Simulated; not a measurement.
# Sodium, beta-Sn type under PBE: ground state and equation of state, part 2 of 2

The plan for sodium in the beta-Sn type structure: relax it, solve it on a dense k-mesh, switch on spin-orbit coupling, then scale the cell to 7 volumes from 88 to 112 % of the relaxed one and try a fit of the equation of state. The k-meshes are 10×10×7 for the relaxation; 17×17×16 for the dense run; 10×10×10 for spin-orbit coupling; 11×11×11 for the volumes.

DFT, PBE, plane waves (420 eV) with PAW, scalar-relativistic.

**4. Spin-orbit coupling switched on**

Contents of input.yaml:

```yaml
crystal:
  lattice:
    - [-4.4083593945, 4.4164866765, 1.8199989876]
    - [4.4164866765, -4.4083593945, 1.8199989876]
    - [2.3100851592, 2.3100851592, -1.8051138557]
  atoms:
    - { symbol: Na, position: [0.000164548, 0.999835452, 1.0] }
    - { symbol: Na, position: [0.749835452, 0.250164548, 0.5] }
hamiltonian:
  xc: pbe
  pseudopotentials:
    kind: paw_fr
    paw:
      Na: "pseudopotentials/Na.paw"
basis:
  ecutwfc: 420
  fft_grid_basis: typed
kpoints:
  mp_grid: { grid: [10, 10, 10], shift: [0, 0, 0] }
magnetization:
  noncollinear: true
  spin_orbit: true
scf:
  occupations: { method: fermi_dirac, width: 0.1 }
output:
  write_density: true
  write_potential: true
  elf: true
  volumetric_format: npy
```

Run with:

```bash
dft run input.yaml --threads 1 --pin off --max-ram 3584MiB --backend cpu --events-out ev --progress --plain --runs-dir out
```

The log of the run (excerpt; [...] marks lines left out):

```text
[...]
Pseudopotentials: kind: paw_fr
Pseudopotential: Na, paw_fr, valence charge 9, recommended cutoff 420 eV (normal), <dir>
Functional definition: PBE
[...]
non-collinear run that drives no moment, with spin-orbit: no starting moment large enough to seed its density (crystal.atoms[].spin), no starting occupations that ask for one, no magnetisation constraint and no magnetic field, so the semilocal B_xc is pinned to zero
Crystal: 2 atoms, lattice volume = 74.335 Å³
Basis set: ecut = 420 eV, 1457 PW (Γ)
Bands: 26, of which v1, the nominal top of the filled ones, is band 18 counted from 1 (17 counted from 0)
Symmetry: 4 space group operations + 4 with time reversal
Magnetic group: BNS 15.86 (UNI 93), of the structure as read, at distance tolerance 4.2e-5 Å
k-points: 282 of 1000
Projection manifold: j_resolved (fully-relativistic pseudo-atomic orbitals)
[...]
spin=Noncollinear: Kerker preconditioning applied to the charge; magnetization (m_x, m_y, m_z) channels mix plain (no charge-response kernel on spin).
[...]
SCF iter   7: F=-2972.876408 eV  HF=-2972.876408 eV  |F-HF|=6.29e-9  |Δ(HF+E_count)|=   2.61e-7  Δρ=2.73e-6  dr2=6.45e-9  dr2_m=0.00e0 (ungated)  ethr=5.56e-10  |M|=0.00e0 ∫|m|=0.00e0 μB  |m|>n=0.0e0 m-floor=0.0e0 τ_xc=0.0e0  ⟨swp⟩=5.3  Hψ=12276  notcnv=0
[...]
SCF converged after 7 iterations
Magnetization: |M| = 0.0000 μB,  M = (+0.0000, +0.0000, +0.0000) μB
Absolute magnetization: 0.0000 μB (∫|m|)
  site 0: m = (+0.0000, +0.0000, +0.0000) μB, |m| = 0.0000 μB  (R = 1.50 Å)
  site 1: m = (+0.0000, +0.0000, +0.0000) μB, |m| = 0.0000 μB  (R = 1.50 Å)
Free energy (F): -2972.876408 eV
[...]
E sigma→0 (E₀):  -2972.860466 eV
Entropy (-TS):   -0.031884 eV (-15.942 meV/atom)
Fermi energy:    1.710375 eV
[...]
--- Band table (eV; the first three rows and the last of 282) ---
[... band rows left out ...]
[...]
```

Wall time 2.3 min (1 thread of Intel Xeon Platinum 8259CL at 2.50GHz (Skylake/Cascade Lake), shared host); peak memory 1 GiB.

With and without spin-orbit coupling:

```csv
,scalar-relativistic,with spin-orbit coupling
k-mesh,17×17×16,10×10×10
gap on the mesh,none (levels filled in part),none (levels filled in part)
```

The meshes differ, so small differences between the columns need not come from spin-orbit coupling.

The maps below are laid out on this run's own conventional cell (a, b, c = 3.640, 12.480, 3.732 Å).

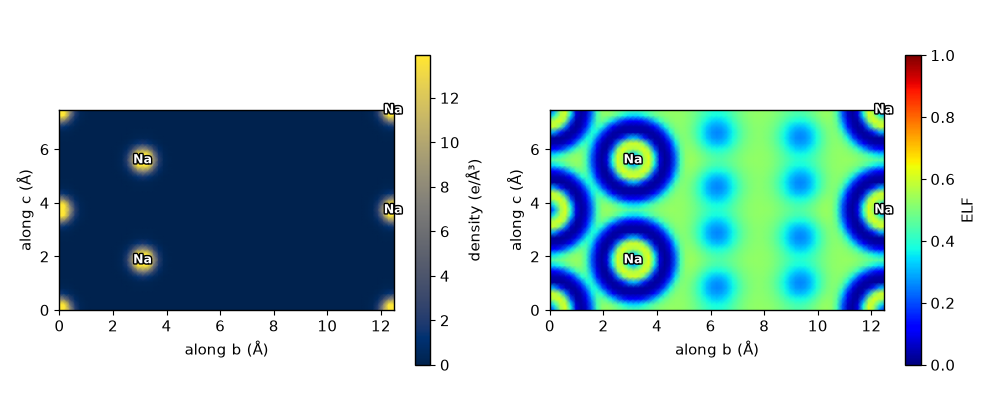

Density (left) and ELF (right) in a lattice plane of the grid's cell (edges 12.48 and 3.73 Å, at 0.000 of the third edge), which holds Na. Only atoms in the plane are labelled; the density scale stops at 13.92 e/Å³. Both are smooth fields of the valence electrons: close to the nuclei they are not physical.

Maxima of ELF outside the ion cores: 0.55 between the atoms, 2.2 Å from Na.

**5. At 88 % of the relaxed volume**

Contents of input.yaml:

```yaml
crystal:
  lattice:
    - [-4.224460148, 4.2322483921, 1.7440758578]
    - [4.2322483921, -4.224460148, 1.7440758578]
    - [2.2137175807, 2.2137175807, -1.7298116745]
  atoms:
    - { symbol: Na, position: [0.000164548, 0.999835452, 1.0] }
    - { symbol: Na, position: [0.749835452, 0.250164548, 0.5] }
hamiltonian:
  xc: pbe
  pseudopotentials:
    kind: paw
    paw:
      Na: "pseudopotentials/Na.paw"
basis:
  ecutwfc: 420
  fft_grid_basis: typed
kpoints:
  mp_grid: { grid: [11, 11, 11], shift: [0, 0, 0] }
magnetization:
  spin_polarized: false
scf:
  occupations: { method: fermi_dirac, width: 0.1 }
  lower_state_search: "off"
output:
  stress: true
  write_density: true
  write_potential: true
  elf: true
  volumetric_format: npy
```

Run with:

```bash
dft run input.yaml --threads 1 --pin off --max-ram 3584MiB --backend cpu --events-out ev --progress --plain --runs-dir out
```

The log of the run (excerpt; [...] marks lines left out):

```text
[...]
[... 3 set-up lines as earlier in the session ...]
[...]
Crystal: 2 atoms, lattice volume = 65.415 Å³
Basis set: ecut = 420 eV, 1269 PW (Γ)
Bands: 13, of which v1, the nominal top of the filled ones, is band 9 counted from 1 (8 counted from 0)
[... 1 set-up line as earlier in the session ...]
Space group: C2/c (ITA 15), of the structure as read, at distance tolerance 4.0e-5 Å
k-points: 366 of 1331
[...]
SCF iter   1: F=—  HF=-2972.799390 eV  |F-HF|=—  |Δ(HF+E_count)|=         —  Δρ=5.17e-4  dr2=9.04e-5  ethr=1.77e-3  ⟨swp⟩=4.2  Hψ=24305  notcnv=0
[...]
SCF iter   6: F=-2972.798888 eV  HF=-2972.798888 eV  |F-HF|=3.70e-9  |Δ(HF+E_count)|=   2.69e-8  Δρ=4.42e-6  dr2=7.56e-9  ethr=3.81e-10  ⟨swp⟩=5.3  Hψ=28162  notcnv=0
[...]
SCF converged after 6 iterations
Free energy (F): -2972.798888 eV
[...]
E sigma→0 (E₀):  -2972.784070 eV
Entropy (-TS):   -0.029635 eV (-14.818 meV/atom)
Fermi energy:    2.335116 eV
[...]
--- Stress (GPa, compression-positive) ---
        1.327525       0.092479      -0.019665
        0.092479       1.327525      -0.019665
       -0.019665      -0.019665       1.112546
  P = ⅓ Tr σ = 1.2559 GPa (12.559 kbar)
--- Band table (eV; the first three rows and the last of 366) ---
  k-point 0: bands = ["-50.6174", "-50.6140", "-22.5709", "-22.5242", "-22.5146", "-22.5141", "-22.5138", "-22.5133", "-1.2326", "2.7318", "3.2295", "12.9139", "13.5228"]
[...]
```

Wall time 31 s (1 thread of Intel Xeon Platinum 8259CL at 2.50GHz (Skylake/Cascade Lake), shared host); peak memory 0.72 GiB.

**6. At 92 % of the relaxed volume**

Edit input.yaml of step 5 so:

```diff
@@ -2,5 +2,5 @@
   lattice:
-    - [-4.224460148, 4.2322483921, 1.7440758578]
-    - [4.2322483921, -4.224460148, 1.7440758578]
-    - [2.2137175807, 2.2137175807, -1.7298116745]
+    - [-4.2875210891, 4.2954255927, 1.7701106791]
+    - [4.2954255927, -4.2875210891, 1.7701106791]
+    - [2.2467630135, 2.2467630135, -1.7556335662]
   atoms:
```

Run with:

```bash
dft run input.yaml --threads 1 --pin off --max-ram 3584MiB --backend cpu --events-out ev --progress --plain --runs-dir out
```

The log of the run (excerpt; [...] marks lines left out):

```text
[...]
[... 3 set-up lines as earlier in the session ...]
[...]
Crystal: 2 atoms, lattice volume = 68.388 Å³
Basis set: ecut = 420 eV, 1317 PW (Γ)
Bands: 13, of which v1, the nominal top of the filled ones, is band 9 counted from 1 (8 counted from 0)
[... 1 set-up line as earlier in the session ...]
Space group: C2/c (ITA 15), of the structure as read, at distance tolerance 4.1e-5 Å
k-points: 366 of 1331
[...]
SCF iter   1: F=—  HF=-2972.817967 eV  |F-HF|=—  |Δ(HF+E_count)|=         —  Δρ=5.24e-4  dr2=1.08e-4  ethr=1.77e-3  ⟨swp⟩=4.2  Hψ=24278  notcnv=0
[...]
SCF iter   6: F=-2972.817472 eV  HF=-2972.817472 eV  |F-HF|=3.42e-9  |Δ(HF+E_count)|=   2.72e-8  Δρ=4.87e-6  dr2=9.96e-9  ethr=4.70e-10  ⟨swp⟩=5.4  Hψ=27852  notcnv=0
[...]
SCF converged after 6 iterations
Free energy (F): -2972.817472 eV
[...]
E sigma→0 (E₀):  -2972.802291 eV
Entropy (-TS):   -0.030363 eV (-15.181 meV/atom)
Fermi energy:    2.120602 eV
[...]
--- Stress (GPa, compression-positive) ---
        0.826282       0.082341      -0.018125
        0.082341       0.826282      -0.018125
       -0.018125      -0.018125       0.632172
  P = ⅓ Tr σ = 0.7616 GPa (7.616 kbar)
--- Band table (eV; the first three rows and the last of 366) ---
  k-point 0: bands = ["-50.8535", "-50.8508", "-22.8019", "-22.7620", "-22.7536", "-22.7532", "-22.7529", "-22.7525", "-1.3463", "2.5201", "2.9707", "12.4502", "13.0469"]
[...]
```

It took 30 s on 1 thread of Intel Xeon Platinum 8259CL at 2.50GHz (Skylake/Cascade Lake), shared host; peak memory 0.7 GiB.

**7. At 96 % of the relaxed volume**

Edit input.yaml of step 6 so:

```diff
@@ -2,5 +2,5 @@
   lattice:
-    - [-4.2875210891, 4.2954255927, 1.7701106791]
-    - [4.2954255927, -4.2875210891, 1.7701106791]
-    - [2.2467630135, 2.2467630135, -1.7556335662]
+    - [-4.3487796667, 4.3567971071, 1.7954013914]
+    - [4.3567971071, -4.3487796667, 1.7954013914]
+    - [2.278863965, 2.278863965, -1.7807174346]
   atoms:
@@ -26,5 +26 @@
   stress: true
-  write_density: true
-  write_potential: true
-  elf: true
-  volumetric_format: npy
```

Run with:

```bash
dft run input.yaml --threads 1 --pin off --max-ram 3584MiB --backend cpu --events-out ev --progress --plain --runs-dir out
```

The log of the run (excerpt; [...] marks lines left out):

```text
[...]
[... 3 set-up lines as earlier in the session ...]
[...]
Crystal: 2 atoms, lattice volume = 71.362 Å³
Basis set: ecut = 420 eV, 1387 PW (Γ)
Bands: 13, of which v1, the nominal top of the filled ones, is band 9 counted from 1 (8 counted from 0)
[... 2 set-up lines as earlier in the session ...]
k-points: 366 of 1331
[...]
SCF iter   1: F=—  HF=-2972.828192 eV  |F-HF|=—  |Δ(HF+E_count)|=         —  Δρ=5.30e-4  dr2=1.24e-4  ethr=1.77e-3  ⟨swp⟩=4.1  Hψ=24228  notcnv=0
[...]
SCF iter   6: F=-2972.827708 eV  HF=-2972.827708 eV  |F-HF|=2.93e-9  |Δ(HF+E_count)|=   2.22e-8  Δρ=5.13e-6  dr2=1.22e-8  ethr=5.15e-10  ⟨swp⟩=2.8  Hψ=18805  notcnv=0
[...]
SCF converged after 6 iterations
Free energy (F): -2972.827708 eV
[...]
E sigma→0 (E₀):  -2972.812168 eV
Entropy (-TS):   -0.031079 eV (-15.539 meV/atom)
Fermi energy:    1.924625 eV
[...]
--- Stress (GPa, compression-positive) ---
        0.412806       0.073095      -0.016703
        0.073095       0.412806      -0.016703
       -0.016703      -0.016703       0.237417
  P = ⅓ Tr σ = 0.3543 GPa (3.543 kbar)
```

It took 22 s on 1 thread of Intel Xeon Platinum 8259CL at 2.50GHz (Skylake/Cascade Lake), shared host; peak memory 0.73 GiB.

**8. At 100 % of the relaxed volume**

Edit input.yaml of step 7 so:

```diff
@@ -2,5 +2,5 @@
   lattice:
-    - [-4.3487796667, 4.3567971071, 1.7954013914]
-    - [4.3567971071, -4.3487796667, 1.7954013914]
-    - [2.278863965, 2.278863965, -1.7807174346]
+    - [-4.4083593945, 4.4164866765, 1.8199989876]
+    - [4.4164866765, -4.4083593945, 1.8199989876]
+    - [2.3100851592, 2.3100851592, -1.8051138557]
   atoms:
```

Run with:

```bash
dft run input.yaml --threads 1 --pin off --max-ram 3584MiB --backend cpu --events-out ev --progress --plain --runs-dir out
```

The log of the run (excerpt; [...] marks lines left out):

```text
[...]
[... 3 set-up lines as earlier in the session ...]
[...]
Crystal: 2 atoms, lattice volume = 74.335 Å³
Basis set: ecut = 420 eV, 1457 PW (Γ)
Bands: 13, of which v1, the nominal top of the filled ones, is band 9 counted from 1 (8 counted from 0)
[... 2 set-up lines as earlier in the session ...]
k-points: 366 of 1331
[...]
SCF iter   1: F=—  HF=-2972.831544 eV  |F-HF|=—  |Δ(HF+E_count)|=         —  Δρ=5.31e-4  dr2=1.32e-4  ethr=1.77e-3  ⟨swp⟩=4.1  Hψ=24150  notcnv=0
[...]
SCF iter   6: F=-2972.831063 eV  HF=-2972.831063 eV  |F-HF|=3.13e-9  |Δ(HF+E_count)|=   2.32e-8  Δρ=5.30e-6  dr2=1.40e-8  ethr=5.52e-10  ⟨swp⟩=2.7  Hψ=19158  notcnv=0
[...]
SCF converged after 6 iterations
Free energy (F): -2972.831063 eV
[...]
E sigma→0 (E₀):  -2972.815170 eV
Entropy (-TS):   -0.031785 eV (-15.893 meV/atom)
Fermi energy:    1.744883 eV
[...]
--- Stress (GPa, compression-positive) ---
        0.070487       0.064658      -0.015386
        0.064658       0.070487      -0.015386
       -0.015386      -0.015386      -0.088129
  P = ⅓ Tr σ = 0.0176 GPa (0.176 kbar)
```

Wall time 23 s (1 thread of Intel Xeon Platinum 8259CL at 2.50GHz (Skylake/Cascade Lake), shared host); peak memory 0.72 GiB.

**9. At 104 % of the relaxed volume**

Edit input.yaml of step 8 so:

```diff
@@ -2,5 +2,5 @@
   lattice:
-    - [-4.4083593945, 4.4164866765, 1.8199989876]
-    - [4.4164866765, -4.4083593945, 1.8199989876]
-    - [2.3100851592, 2.3100851592, -1.8051138557]
+    - [-4.466370776, 4.4746050082, 1.8439490892]
+    - [4.4746050082, -4.466370776, 1.8439490892]
+    - [2.3404845027, 2.3404845027, -1.8288680779]
   atoms:
@@ -26 +26,5 @@
   stress: true
+  write_density: true
+  write_potential: true
+  elf: true
+  volumetric_format: npy
```

Run with:

```bash
dft run input.yaml --threads 1 --pin off --max-ram 3584MiB --backend cpu --events-out ev --progress --plain --runs-dir out
```

The log of the run (excerpt; [...] marks lines left out):

```text
[...]
[... 3 set-up lines as earlier in the session ...]
[...]
Crystal: 2 atoms, lattice volume = 77.308 Å³
Basis set: ecut = 420 eV, 1505 PW (Γ)
Bands: 13, of which v1, the nominal top of the filled ones, is band 9 counted from 1 (8 counted from 0)
[... 1 set-up line as earlier in the session ...]
Space group: C2/c (ITA 15), of the structure as read, at distance tolerance 4.3e-5 Å
k-points: 366 of 1331
[...]
SCF iter   1: F=—  HF=-2972.829218 eV  |F-HF|=—  |Δ(HF+E_count)|=         —  Δρ=5.34e-4  dr2=1.33e-4  ethr=1.77e-3  ⟨swp⟩=4.1  Hψ=24088  notcnv=0
[...]
SCF iter   6: F=-2972.828722 eV  HF=-2972.828722 eV  |F-HF|=6.04e-9  |Δ(HF+E_count)|=   3.49e-8  Δρ=5.81e-6  dr2=1.63e-8  ethr=5.56e-10  ⟨swp⟩=7.4  Hψ=26380  notcnv=0
[...]
SCF converged after 6 iterations
Free energy (F): -2972.828722 eV
[...]
E sigma→0 (E₀):  -2972.812480 eV
Entropy (-TS):   -0.032483 eV (-16.241 meV/atom)
Fermi energy:    1.579425 eV
[...]
--- Stress (GPa, compression-positive) ---
       -0.213600       0.057071      -0.014262
        0.057071      -0.213600      -0.014262
       -0.014262      -0.014262      -0.357168
  P = ⅓ Tr σ = -0.2615 GPa (-2.615 kbar)
--- Band table (eV; the first three rows and the last of 366) ---
  k-point 0: bands = ["-51.4723", "-51.4708", "-23.4093", "-23.3836", "-23.3781", "-23.3779", "-23.3777", "-23.3774", "-1.6233", "1.9885", "2.3122", "11.2448", "11.7614"]
[...]
```

It took 33 s on 1 thread of Intel Xeon Platinum 8259CL at 2.50GHz (Skylake/Cascade Lake), shared host; peak memory 0.73 GiB.

**10. At 108 % of the relaxed volume**

Edit input.yaml of step 9 so:

```diff
@@ -2,5 +2,5 @@
   lattice:
-    - [-4.466370776, 4.4746050082, 1.8439490892]
-    - [4.4746050082, -4.466370776, 1.8439490892]
-    - [2.3404845027, 2.3404845027, -1.8288680779]
+    - [-4.5229131174, 4.5312515914, 1.8672926951]
+    - [4.5312515914, -4.5229131174, 1.8672926951]
+    - [2.3701140342, 2.3701140342, -1.8520207646]
   atoms:
@@ -26,5 +26 @@
   stress: true
-  write_density: true
-  write_potential: true
-  elf: true
-  volumetric_format: npy
```

Run with:

```bash
dft run input.yaml --threads 1 --pin off --max-ram 3584MiB --backend cpu --events-out ev --progress --plain --runs-dir out
```

The log of the run (excerpt; [...] marks lines left out):

```text
[...]
[... 3 set-up lines as earlier in the session ...]
[...]
Crystal: 2 atoms, lattice volume = 80.282 Å³
Basis set: ecut = 420 eV, 1565 PW (Γ)
Bands: 13, of which v1, the nominal top of the filled ones, is band 9 counted from 1 (8 counted from 0)
[... 2 set-up lines as earlier in the session ...]
k-points: 366 of 1331
[...]
SCF iter   1: F=—  HF=-2972.822165 eV  |F-HF|=—  |Δ(HF+E_count)|=         —  Δρ=5.34e-4  dr2=1.29e-4  ethr=1.77e-3  ⟨swp⟩=4.1  Hψ=24035  notcnv=0
[...]
SCF iter   6: F=-2972.821654 eV  HF=-2972.821654 eV  |F-HF|=9.84e-9  |Δ(HF+E_count)|=   5.16e-8  Δρ=6.23e-6  dr2=1.79e-8  ethr=5.56e-10  ⟨swp⟩=3.7  Hψ=13317  notcnv=0
[...]
SCF converged after 6 iterations
Free energy (F): -2972.821654 eV
[...]
E sigma→0 (E₀):  -2972.805068 eV
Entropy (-TS):   -0.033173 eV (-16.586 meV/atom)
Fermi energy:    1.426641 eV
[...]
--- Stress (GPa, compression-positive) ---
       -0.449961       0.050029      -0.013153
        0.050029      -0.449961      -0.013153
       -0.013153      -0.013153      -0.579920
  P = ⅓ Tr σ = -0.4933 GPa (-4.933 kbar)
```

Run time: 24 s. Hardware: 1 thread of Intel Xeon Platinum 8259CL at 2.50GHz (Skylake/Cascade Lake), shared host; peak memory 0.75 GiB.

**11. At 112 % of the relaxed volume**

Edit input.yaml of step 10 so:

```diff
@@ -2,5 +2,5 @@
   lattice:
-    - [-4.5229131174, 4.5312515914, 1.8672926951]
-    - [4.5312515914, -4.5229131174, 1.8672926951]
-    - [2.3701140342, 2.3701140342, -1.8520207646]
+    - [-4.578076031, 4.5865162037, 1.8900668017]
+    - [4.5865162037, -4.578076031, 1.8900668017]
+    - [2.3990207128, 2.3990207128, -1.8746086098]
   atoms:
@@ -26 +26,5 @@
   stress: true
+  write_density: true
+  write_potential: true
+  elf: true
+  volumetric_format: npy
```

Run with:

```bash
dft run input.yaml --threads 1 --pin off --max-ram 3584MiB --backend cpu --events-out ev --progress --plain --runs-dir out
```

The log of the run (excerpt; [...] marks lines left out):

```text
[...]
[... 3 set-up lines as earlier in the session ...]
[...]
Crystal: 2 atoms, lattice volume = 83.255 Å³
Basis set: ecut = 420 eV, 1637 PW (Γ)
Bands: 13, of which v1, the nominal top of the filled ones, is band 9 counted from 1 (8 counted from 0)
[... 1 set-up line as earlier in the session ...]
Space group: C2/c (ITA 15), of the structure as read, at distance tolerance 4.4e-5 Å
k-points: 366 of 1331
[...]
SCF iter   1: F=—  HF=-2972.811185 eV  |F-HF|=—  |Δ(HF+E_count)|=         —  Δρ=5.36e-4  dr2=1.26e-4  ethr=1.77e-3  ⟨swp⟩=4.0  Hψ=23956  notcnv=0
[...]
SCF iter   6: F=-2972.810658 eV  HF=-2972.810658 eV  |F-HF|=1.89e-9  |Δ(HF+E_count)|=   5.20e-8  Δρ=1.60e-6  dr2=4.27e-9  ethr=5.56e-10  ⟨swp⟩=6.9  Hψ=24651  notcnv=0
[...]
SCF converged after 6 iterations
Free energy (F): -2972.810658 eV
[...]
E sigma→0 (E₀):  -2972.793730 eV
Entropy (-TS):   -0.033855 eV (-16.928 meV/atom)
Fermi energy:    1.285099 eV
[...]
--- Stress (GPa, compression-positive) ---
       -0.646702       0.043441      -0.012109
        0.043441      -0.646702      -0.012109
       -0.012109      -0.012109      -0.764476
  P = ⅓ Tr σ = -0.6860 GPa (-6.860 kbar)
--- Band table (eV; the first three rows and the last of 366) ---
  k-point 0: bands = ["-51.8244", "-51.8234", "-23.7563", "-23.7367", "-23.7324", "-23.7324", "-23.7322", "-23.7320", "-1.7672", "1.7013", "1.9507", "10.5659", "10.9569"]
[...]
```

Run time: 34 s. Hardware: 1 thread of Intel Xeon Platinum 8259CL at 2.50GHz (Skylake/Cascade Lake), shared host; peak memory 0.75 GiB.

**12. Energy and pressure against volume**

All volumes keep the relaxed shape and fractional coordinates.

```
V (Å³/atom)  E − E₀ (meV/atom)  P from the stress (GPa)  P from the fit (GPa)
     32.707               15.6                     1.26                  1.24
     34.194                6.4                     0.76                  0.74
     35.681                1.5                     0.35                  0.34
     37.167                0.0                     0.02                  0.00
     38.654                1.3                    -0.26                 -0.28
     40.141                5.1                    -0.49                 -0.51
     41.628               10.7                    -0.69                 -0.70
```

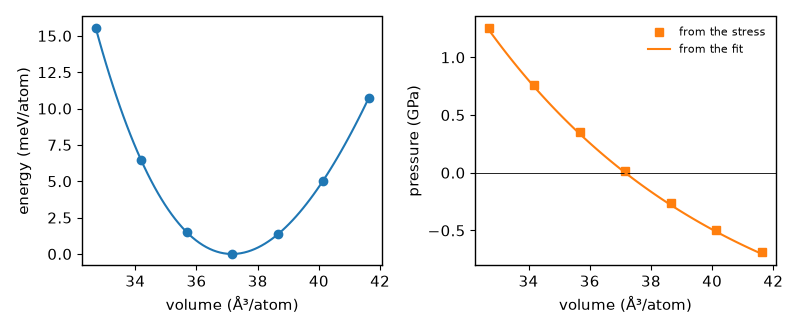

Energy and pressure against volume; the lines are the Birch-Murnaghan fit.

A third-order Birch-Murnaghan fit gives V₀ = 37.161 Å³/atom, B₀ = 7.7 GPa and B₀′ = 3.7; it misses no point by more than 0.01 meV/atom.

**13. What came out**

The summary covers parts 1 to 2.

| quantity | value |
| --- | --- |
| space group (spins left aside) | C2/c (No. 15) |
| conventional cell | a = 3.640 Å, b = 12.480 Å, c = 3.732 Å, β = 118.74° |
| volume | 37.167 Å³/atom |
| shortest distance | 3.638 Å |
| gap on the mesh | none (levels filled in part) |
| relative to bcc | +8 meV/atom |
| highest ELF outside the cores | 0.55, 2.23 Å from the nearest atom |
| V₀, B₀, B₀′ | 37.161 Å³/atom, 7.7 GPa, 3.7 |

What this shows: The relaxation shrank the cell by 6.1 % in volume. What began as beta-Sn type has relaxed into C2/c. What follows belongs to that structure, not to the type named at the start. The mesh has less symmetry than the lattice, which may have let the distortion in. Against the reference form of sodium (bcc, computed apart with the same settings) it stands 8 meV/atom higher. No gap shows: it is a metal or semimetal at this level. The total energy of the spin-orbit run (on a coarser mesh) lies -22 meV/atom from the scalar one; mesh and treatment of the core enter this figure, so it is no spin-orbit energy. B₀ comes out at 7.7 GPa, a soft solid; letting shape and positions relax at each volume could only lower it.
